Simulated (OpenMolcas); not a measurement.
## Single-point calculation, with input and output: HF (charge +1)

- system: HF, charge +1, multiplicity 2
- method: CASPT2/pcseg-0 (OpenMolcas 26.06)

The geometry is that of the parent species in another charge or spin state. The geometry comes from this level: PBE0-D4/def2-TZVP.

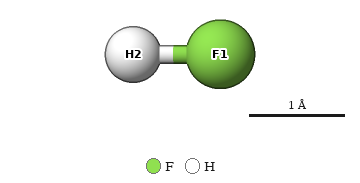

Figure 1. The structure as given in the input (ball-and-stick view, seen on its broad side; atoms are numbered from 1 in the order of the input).

## Results in brief

| quantity | value |
| --- | --- |
| outcome | converged |
| total energy | −99.268429 hartree |
| CASSCF energy | −99.196710 hartree |
| basis functions | 11 |
| hardware | 1 thread of Intel Xeon @ 2.50GHz (Skylake/Cascade Lake), 12 GiB of memory available, shared host |
| wall time | 3.3 s |
| peak memory | 0.37 GiB |

## Input file
```
&GATEWAY
  BasLib = $CurrDir
  Coord
  2
  angstrom
  F       -0.390000       0.144600      -0.196400
  H        0.390000      -0.144600       0.196400
  Basis = pcseg-0
  Group = NoSym

&SEWARD

&RASSCF
  FileOrb = $CurrDir/step2.RasOrb
  Spin = 2
  Nactel = 7 0 0
  Inactive = 1
  Ras2 = 5
  OrbListing = Nothing
  OrbAppear = Compact

&CASPT2
  IPEA = 0.25
  Imaginary = 0.1
  Frozen = 1
```

Run as:
```bash
export MOLCAS_MEM=1860
pymolcas step3.inp > step3.log
```

## Log
```
--- Start Module: gateway ---

                                              &GATEWAY

                       available to each process: 1.9 GB of memory, 1 thread

 Basis Set     1 Label: F.PCSEG-0
 Basis set is read from library:.
 basistype.tbl is not found

 Basis Set     2 Label: H.PCSEG-0
 Basis set is read from library:.
 basistype.tbl is not found

++    Symmetry information:
      ---------------------

                    Character Table for C1

                             E
                    a        1  x, y, xy, Rz, z, xz, Ry, yz, Rx, I
--

++    Basis set information:
      ----------------------

      Basis set label: F.PCSEG-0.........

      Electronic valence basis set:
      ------------------
      Associated Effective Charge   9.000000 au
      Associated Actual Charge      9.000000 au
      Nuclear Model: Point charge

      Shell  nPrim  nBasis  Cartesian Spherical Contaminant
         s       6       3        X
         p       3       2        X

      Basis set label: H.PCSEG-0.........

      Electronic valence basis set:
      ------------------
      Associated Effective Charge   1.000000 au
      Associated Actual Charge      1.000000 au
      Nuclear Model: Point charge

      Shell  nPrim  nBasis  Cartesian Spherical Contaminant
         s       3       2        X
--

++    Molecular structure info:
      -------------------------

                    ************************************************
                    **** Cartesian Coordinates / bohr, angstrom ****
                    ************************************************

     Center  Label                x              y              z                     x              y              z
        1      F1              -0.736993       0.273254      -0.371142             -0.390000       0.144600      -0.196400
        2      H2               0.736993      -0.273254       0.371142              0.390000      -0.144600       0.196400
--

            Nuclear Potential Energy              5.17695231 au

--- Stop Module: gateway /rc=_RC_ALL_IS_WELL_ ---

--- Start Module: seward ---

                                              &SEWARD

                       available to each process: 1.9 GB of memory, 1 thread

               SEWARD will generate:
                  Multipole Moment integrals up to order  2
                  Kinetic Energy integrals
                  Nuclear Attraction integrals (point charge)
                  One-Electron Hamiltonian integrals
                  Velocity integrals
                  Orbital angular momentum around ( -0.6627   0.2457  -0.3337 )
                  Velocity quadrupole around ( -0.6627   0.2457  -0.3337 )
                  Two-Electron Repulsion integrals

                   Integrals are discarded if absolute value <: 1.00E-14
                   Integral cutoff threshold is set to       <: 1.00E-16

            Nuclear Potential Energy              5.17695231 au

      Basis set specifications :
      Symmetry species         a
      Basis functions           11

--- Stop Module: seward /rc=_RC_ALL_IS_WELL_ ---
--- Module seward spent 1 second ---

--- Start Module: rasscf ---

                                              &RASSCF

                       available to each process: 1.9 GB of memory, 1 thread

      Header of the ONEINT file:
      --------------------------

      OrdInt status: non-squared

      Cartesian coordinates in angstrom:
      -----------------------------------------------------
      No.  Label        X            Y            Z
      -----------------------------------------------------
       1   F1        -0.39000000   0.14460000  -0.19640000
       2   H2         0.39000000  -0.14460000   0.19640000
      -----------------------------------------------------
      Nuclear repulsion energy =    5.17695231

++    Wave function specifications:
      -----------------------------

      Number of closed shell electrons           2
      Number of electrons in active shells       7
      Max number of holes in RAS1 space          0
      Max nr of electrons in RAS3 space          0
      Number of inactive orbitals                1
      Number of active orbitals                  5
      Number of secondary orbitals               5
      Spin quantum number                      0.5
      State symmetry                             1
--

++    Orbital specifications:
      -----------------------

      Symmetry species                           1
                                                 a
      Frozen orbitals                            0
      Inactive orbitals                          1
      Active orbitals                            5
      RAS1 orbitals                              0
      RAS2 orbitals                              5
      RAS3 orbitals                              0
      Secondary orbitals                         5
      Deleted orbitals                           0
      Number of basis functions                 11
--

++    CI expansion specifications:
      ----------------------------

      Number of CSFs                            40
      Number of determinants                    50
      Number of root(s) required                 1
      Root chosen for geometry opt.              1
      CI root used                               1

      highest root included in the CI            1
      max. size of the explicit Hamiltonian     40
--

++    Optimization specifications:
      ----------------------------

      RASSCF algorithm: Conventional
      Maximum number of macro iterations       200
      Maximum number of SX iterations          100
      Threshold for RASSCF energy            1.000E-08
      Threshold for max MO rotation          1.000E-01
      Threshold for max BLB element          1.000E-04
      Level shift parameter                  5.000E-01
      Make Quasi-Newton update
--

      The MO-coefficients are taken from the file:
      step2.RasOrb
      Title: RASSCF average (pseudo-natural) orbitals

      Total molecular charge    1.00

      ************************************************************************************************************************
      *                                            Wave function control section                                             *
      ************************************************************************************************************************

                                         RASSCF iterations: Energy and convergence statistics
                                         ----------------------------------------------------

          iter iter root      energy       change     param      element    value   shift minimum  type update hh:mm:ss
 Nr of preliminary CI iterations:   1
        1   1    3    1   -99.19671036    0.00E+00  -3.68E-06    1   7 1 -8.05E-07   0.00   0.00    SX    NO    0:00:00
        2   1    2    1   -99.19671036   -1.14E-12   8.55E-07    3   7 1 -2.45E-07   0.00   0.00    SX    NO    0:00:00
        3   1    2    1   -99.19671036    4.55E-13  -2.51E-07    3   7 1 -8.41E-08   0.00   0.00    SX    NO    0:00:00
        4   1    1    1   -99.19671036   -4.83E-13   0.00E+00    3   7 1 -3.70E-08   0.00   0.00    SX    NO    0:00:00
      Convergence after  4 iterations
        5   1    1    1   -99.19671036    1.14E-13   0.00E+00    3   7 1 -3.70E-08   0.00   0.00    SX    NO    0:00:00

      ************************************************************************************************************************
                                                      Wave function printout:
                       occupation of active orbitals, and spin coupling of open shells (u,d: Spin up or down)
      ************************************************************************************************************************

      Note: transformation to natural orbitals
      has been made, which may change the order of the CSFs.

      printout of CI-coefficients larger than  0.05 for root  1
      energy=     -99.196710
      conf/sym  11111     Coeff  Weight
             1  222u0  -0.99556 0.99113
            22  202u2  -0.08768 0.00769

      Natural orbitals and occupation numbers for root  1
      sym 1:   1.999685   1.983768   1.999830   1.000000   0.016716

      ************************************************************************************************************************
      *                                                    Final results                                                     *
      ************************************************************************************************************************

++    Final optimization conditions:
      ------------------------------

      Average CI energy                             -99.19671036
      RASSCF energy for state  1                    -99.19671036
      Super-CI energy                                 0.00000000
      RASSCF energy change                            0.00000000
      Max change in MO coefficients               0.000E+00
      Max non-diagonal density matrix element     0.000E+00
      Maximum BLB matrix element                 -3.701E-08
      (orbital pair   3,   7 in symmetry   1)
      Norm of electronic gradient            6.327E-08
--

      Final state energy(ies):
      ------------------------

::    RASSCF root number  1 Total energy:    -99.19671036
      Von Neumann Entropy (Root   1) =  0.56970

      Mulliken population analysis for root number:  1
      -----------------------------------------------

++    Molecular charges:
      ------------------

      Mulliken charges per centre
      ---------------------------

                F1      H2
      Total    8.6124  0.3876

      N-E      0.3876  0.6124

      Total electronic charge=    9.000000

      Total            charge=    1.000000
--

      Expectation values of various properties for root number:  1
      -----------------------------------------------------------

++    Molecular properties:
      ---------------------

      Charge (e):
                      =    1.0000
      Dipole Moment (debye):
      Origin of the operator (angstrom)=   -0.3507    0.1300   -0.1766
                   X=  2.2325E+00               Y= -8.2776E-01               Z=  1.1243E+00           Total=  2.6331E+00
      Center of Charge (angstrom)
                     X=    0.11409395               Y=   -0.04230253               Z=    0.05745654
      Quadrupole Moment (debye*angstrom):
      Origin of the operator (angstrom)=   -0.3507    0.1300   -0.1766
                  XX= -2.6468E+00              XY= -7.3287E-01              XZ=  8.4853E-01              YY= -3.8684E+00
                  YZ=  4.1218E-02              ZZ= -3.6024E+00
      In traceless form (debye*angstrom)
                  XX=  1.0886E+00              XY= -1.0993E+00              XZ=  1.2728E+00              YY= -7.4380E-01
                  YZ=  6.1828E-02              ZZ= -3.4479E-01
--

      Mulliken spin population analysis for root number:  1
      ---------------------------------------------------

++    Molecular charges:
      ------------------

      Mulliken spin population per centre
      ---------------------------

                F1      H2
      Total    1.0214 -0.0214

      Total electronic spin=    1.000000
--

      Average orbitals are written to the RASORB file
      Natural orbitals for root   1 are written to the RASORB.1 file
      Spin density orbitals for root   1 are written to the SPDORB.1 file

--- Stop Module: rasscf /rc=_RC_ALL_IS_WELL_ ---

--- Start Module: caspt2 ---

                                              &CASPT2

                       available to each process: 1.9 GB of memory, 1 thread

 ###############################################################################
 ###    WARNING: User changed nr of frozen orbitals.                         ###
 ###############################################################################

++    Wave function specifications:
      -----------------------------

      Number of closed shell electrons           0
      Number of electrons in active shells       7
      Max number of holes in RAS1 space          0
      Max number of electrons in RAS3 space      0
      Number of inactive orbitals                0
      Number of active orbitals                  5
      Number of secondary orbitals               5
      Spin quantum number                      0.5
      State symmetry                             1
      Number of CSFs                            40
      Number of CASSCF root(s) available         1
      CASPT2 state passed to geometry opt.       1
      A file JOBMIX will be created
      This is a CASSCF or RASSCF reference function
--

++    Orbital specifications:
      -----------------------

      Symmetry species                           1
                                                 a
      Frozen orbitals                            1
      Inactive orbitals                          0
      Active orbitals                            5
      Secondary orbitals                         5
      Deleted orbitals                           0
      Number of basis functions                 11
--

++    CASPT2 specifications:
      ----------------------

      Type of calculation                        SS-CASPT2
      Fock operator                              state-specific
      IPEA shift                                 0.25
      Real shift                                 0.00
      Imaginary shift                            0.10
      The input orbitals will be transformed to quasi-canonical
--

--------------------------------------------------------------------------------
 Estimated memory requirements:
  POLY3 :                   252280
  RHS:                      259325
  SIGMA :                   252500
  PRPCTL:                        0
 Available workspace:    232489446

++ CASPT2 computation for group   1

********************************************************************************
 Multi-State initialization phase begins for group   1
--------------------------------------------------------------------------------
********************************************************************************
 Compute H0 matrices for state    1
--------------------------------------------------------------------------------
--------------------------------------------------------------------------------
 H0 matrices have been computed.

********************************************************************************
  CASPT2 EQUATION SOLUTION
--------------------------------------------------------------------------------

  Total nr of CASPT2 parameters:
   Before reduction:         950
   After  reduction:         680

 Variance of |WF0>:       0.4010190811

 The contributions to the second order correlation energy in atomic units.
-----------------------------------------------------------------------------------------------------------------------------
  IT.      VJTU        VJTI        ATVX        AIVX        VJAI        BVAT        BJAT        BJAI        TOTAL       RNORM
-----------------------------------------------------------------------------------------------------------------------------
   1     0.000000    0.000000   -0.026082    0.000000    0.000000   -0.045328    0.000000    0.000000   -0.071410    0.004830
   2     0.000000    0.000000   -0.026377    0.000000    0.000000   -0.045313    0.000000    0.000000   -0.071690    0.000295
   3     0.000000    0.000000   -0.026382    0.000000    0.000000   -0.045313    0.000000    0.000000   -0.071694    0.000046
   4     0.000000    0.000000   -0.026381    0.000000    0.000000   -0.045312    0.000000    0.000000   -0.071694    0.000006
-----------------------------------------------------------------------------------------------------------------------------

  FINAL CASPT2 RESULT:

      Reference energy:         -99.1967103579
      E2 (Non-variational):      -0.0716935715
      Shift correction:          -0.0000251743
      E2 (Variational):          -0.0717187458
      Total energy:             -99.2684291037
      Residual norm:              0.0000007984
      Reference weight:           0.98707

      Contributions to the CASPT2 correlation energy
      Active & Virtual Only:         -0.0716935715
      One Inactive Excited:           0.0000000000
      Two Inactive Excited:           0.0000000000

++ Denominators, etc.
--------------------------------------------------------------------------------------------------------------
 Report on small energy denominators, large coefficients, and large energy contributions.
CASE  SYMM ACTIVE-MIX  NON-ACTIVE INDICES          DENOMINATOR     RHS VALUE       COEFFICIENT     CONTRIBUTION
ATVX     1  Mu1.0030  Se1.008                       5.17406627     -0.14789893      0.02723408     -0.00402789
ATVX     1  Mu1.0021  Se1.009                       4.58061482      0.16814460     -0.03480022     -0.00585147
ATVX     1  Mu1.0022  Se1.009                       4.61791130      0.12748281     -0.02591414     -0.00330361
ATVX     1  Mu1.0014  Se1.010                       4.30813681      0.13313288     -0.02923235     -0.00389179
BVATP    1  Mu1.0007  Se1.009 Se1.008               6.22098708     -0.16778253      0.02671129     -0.00448169
BVATP    1  Mu1.0003  Se1.009 Se1.009               5.63683578      0.21055245     -0.03734128     -0.00786230
BVATM    1  Mu1.0001  Se1.010 Se1.009               5.41553174      0.17226304     -0.03191703     -0.00549812
--

   (Skipping property calculation,
    use PROP keyword to activate)
--

  Total CASPT2 energies:
::    CASPT2 Root  1     Total energy:    -99.26842910

  A NEW JOBIPH FILE NAMED 'JOBMIX' IS PREPARED.
********************************************************************************
--- Stop Module: caspt2 /rc=_RC_ALL_IS_WELL_ ---

.##################.
.# Happy landing! #.
.##################.

    Timing: Wall=2.88 User=2.22 System=0.63
```
